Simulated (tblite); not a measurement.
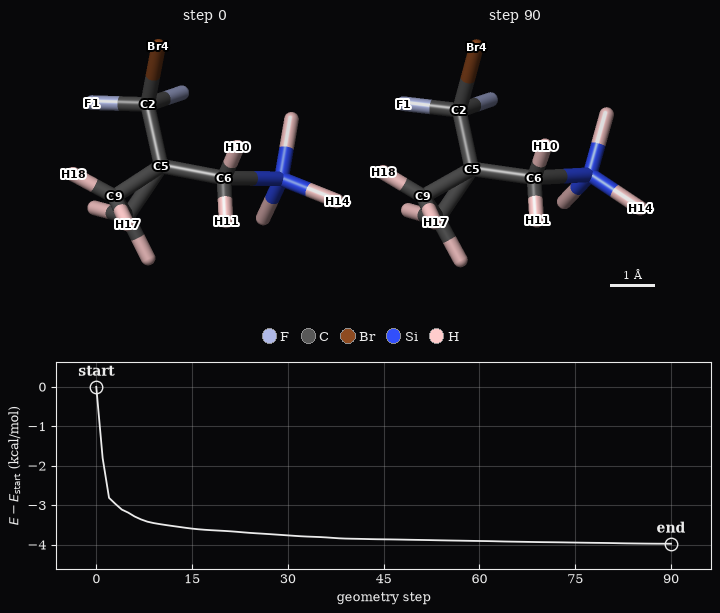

First and last geometry of a relaxation of C5H9BrF2Si, with the history of the run. A stick model, seen at a tilt.

Theory: GFN2-xTB geometry optimisation, gas phase (tblite). 

> What do the curves and the structures tell?

It converged. The energy falls by 3.97 kcal/mol in 90 geometry steps. An H atom moves most after the best rigid fit: 0.43 Å. Largest moves by element: H 0.43 Å, Br 0.24 Å, F 0.18 Å, C 0.15 Å, Si 0.10 Å. Among the contacts that change: C–C 1.543 → 1.499 Å, Br–C 1.943 → 1.980 Å, C–Si 1.883 → 1.917 Å, H–Si 1.486 → 1.462 Å. Bond angles that change, for instance: F–C–Br 110.4° → 106.4°, C–C–Si 118.8° → 114.9°, F–C–C 109.4° → 113.2°.

Cost: the GFN2-xTB geometry optimisation behind this (18 atoms in its input) needed 0.81 s of wall time on one thread of Arm Neoverse V1, with a peak memory of 0.18 GiB. The host was shared with other jobs, which can slow a run.
